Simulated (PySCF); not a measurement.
# LrSCl: single-point calculation

- system: LrSCl
- method: RKS-based PBE0, Lr Stuttgart RSC 1997 with ECP60, S def2-SVP, Cl def2-SVP; non-relativistic Hamiltonian with a scalar-relativistic core potential; density fitting (PySCF 2.14.0)

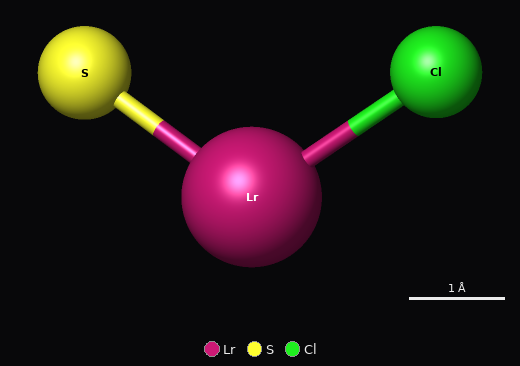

**Figure 1.** The structure as given in the input (ball-and-stick view, seen at a tilt). Sticks mark near contacts. Bond lengths as drawn: Cl–Lr 2.43 Å and Lr–S 2.29 Å.

**The input**
```python
from pyscf import gto, scf, dft
mol = gto.M(atom='''
Lr    -0.026998     0.000000    -0.266181
S     -1.946009     0.000000     0.988734
Cl     1.980472     0.000000     1.105544''',
    basis={'Lr': 'Stuttgart RSC 1997', 'S': 'def2-SVP', 'Cl': 'def2-SVP'},
    ecp={'Lr': 'Stuttgart RSC 1997'},
    charge=0, spin=0)
mf = dft.RKS(mol, xc='PBE0')
mf.grids.atom_grid = (50, 194)
aux = {'Lr': 'AutoAux', 'S': 'def2-universal-JKFIT', 'Cl': 'def2-universal-JKFIT'}  # AutoAux: made from the orbital basis by basis_set_exchange (get_aux=1)
mf = mf.density_fit(auxbasis=aux)
mf.conv_tol = 1e-08
mf.diis_space = 10
mf.max_cycle = 60
mf.verbose = 4
# dm0: spherical densities of the free atoms in this basis, scaled to the electron count
mf.kernel(dm0)
```

The script is an equivalent of the set-up of the self-consistent field. The run itself was carried out by a driver, which started from the orbitals of the step before it where there was one and computed the further properties.

Launch command:
```bash
OMP_NUM_THREADS=2 python axn.py task.json out
```

**What the program printed**
```
init E= -1866.87322050139
  HOMO = -0.33481011279503  LUMO = -0.182273338297207  gap/eV = 4.15074
cycle= 1 E= -1866.16344031683  delta_E= 0.71  |g|= 2.92  |ddm|= 3.33
  HOMO = -0.117228700226133  LUMO = -0.0941270786191463  gap/eV = 0.62863
cycle= 2 E= -1863.50086588619  delta_E= 2.66  |g|= 8.01  |ddm|= 4.65
  HOMO = -0.24560578374414  LUMO = -0.130699708432617  gap/eV = 3.12675
cycle= 3 E= -1866.48816641323  delta_E= -2.99  |g|= 0.753  |ddm|= 3.58
  HOMO = -0.24502518477762  LUMO = -0.11684423326701  gap/eV = 3.48798
cycle= 4 E= -1866.5149682404  delta_E= -0.0268  |g|= 0.217  |ddm|= 0.537
  HOMO = -0.22380020786904  LUMO = -0.129140500047505  gap/eV = 2.57582
cycle= 5 E= -1866.51428254611  delta_E= 0.000686  |g|= 0.185  |ddm|= 0.495
  HOMO = -0.239324937446819  LUMO = -0.123910200153371  gap/eV = 3.14059
cycle= 6 E= -1866.5245528821  delta_E= -0.0103  |g|= 0.027  |ddm|= 0.268
  HOMO = -0.236829414913778  LUMO = -0.123038899666297  gap/eV = 3.09640
cycle= 7 E= -1866.52477492015  delta_E= -0.000222  |g|= 0.00361  |ddm|= 0.0391
  HOMO = -0.237509166770236  LUMO = -0.123133313931159  gap/eV = 3.11233
cycle= 8 E= -1866.5247792032  delta_E= -4.28e-06  |g|= 0.000949  |ddm|= 0.00585
  HOMO = -0.237456066410181  LUMO = -0.123059447125132  gap/eV = 3.11289
cycle= 9 E= -1866.5247793498  delta_E= -1.47e-07  |g|= 0.000343  |ddm|= 0.00149
  HOMO = -0.237435636057792  LUMO = -0.123060474516367  gap/eV = 3.11231
cycle= 10 E= -1866.52477938223  delta_E= -3.24e-08  |g|= 7.03e-05  |ddm|= 0.000478
  HOMO = -0.237439932704549  LUMO = -0.123066507243452  gap/eV = 3.11226
cycle= 11 E= -1866.52477938333  delta_E= -1.11e-09  |g|= 1.39e-05  |ddm|= 0.000102
  HOMO = -0.23743989873801  LUMO = -0.123066698036404  gap/eV = 3.11225
```

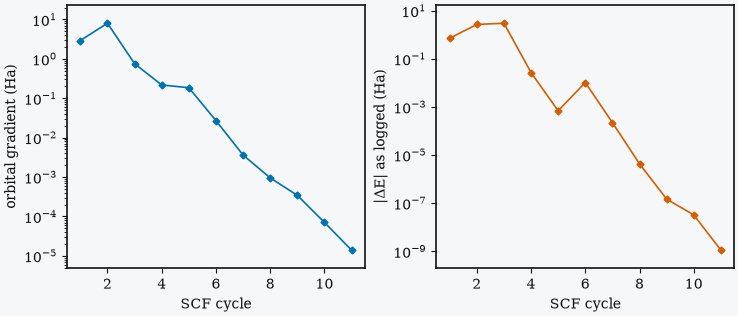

**Figure 2.** Convergence of the self-consistent field: orbital gradient and size of the energy change against the SCF cycle. The residual comes down, with one marked jump up, by a factor of about 2.5, at step 2.

```
Extra cycle  E= -1866.52477938341  delta_E= -7.09e-11  |g|= 1.52e-05  |ddm|= 4.24e-05
converged SCF energy = -1866.52477938341
```

**Results in brief**

| quantity | value |
| --- | --- |
| outcome | converged |
| SCF energy | −1866.524779 hartree |
| hardware | 2 threads of AMD EPYC (Zen 3), 32 GiB of memory available, shared host |
| wall time | 12 s (CPU time 24 s) |
| peak memory | 0.42 GiB |
